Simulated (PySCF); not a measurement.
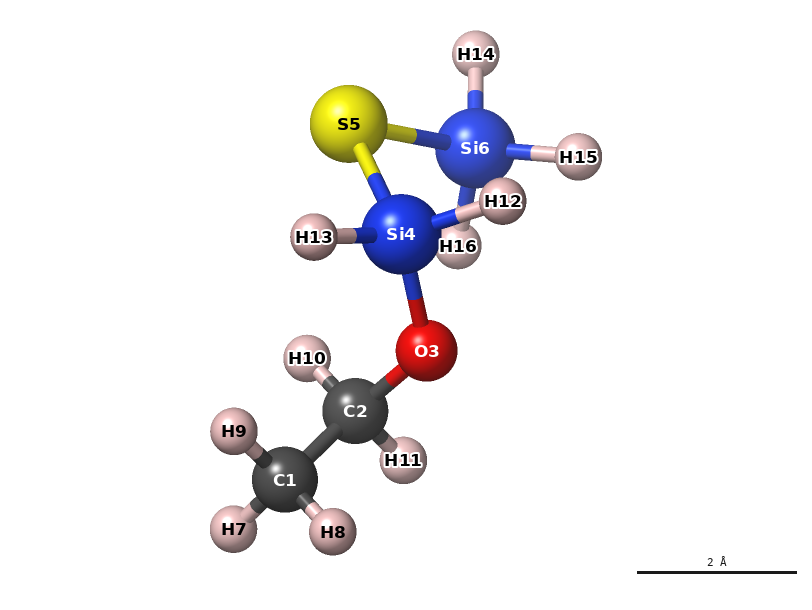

The view is orthographic, and the bar gives the scale. The geometry was computed by an optimisation with PBE0-D3(BJ)/def2-SVP. No frequency run is at hand to confirm it as a minimum.

Reconstruct the coordinates (Å) as seen: x to the right, y up, z towards the viewer, origin at the mean of the atomic positions.

```xyz
16
C2H10OSSi2
C   -1.24  -2.15   0.68
C   -0.35  -1.28  -0.18
O    0.55  -0.52   0.60
Si   0.23   0.95   1.29
S   -0.44   2.35  -0.20
Si   1.17   2.04  -1.61
H   -1.89  -2.78   0.06
H   -0.64  -2.81   1.32
H   -1.89  -1.54   1.34
H   -0.96  -0.62  -0.82
H    0.25  -1.91  -0.85
H    1.51   1.37   1.91
H   -0.88   0.92   2.29
H    1.17   3.23  -2.51
H    2.47   1.93  -0.89
H    0.94   0.81  -2.42
```

The PBE0-D3(BJ)/def2-SVP geometry optimisation behind this (16 atoms in its input) took 4.5 min of wall time on one thread (processor not recorded).
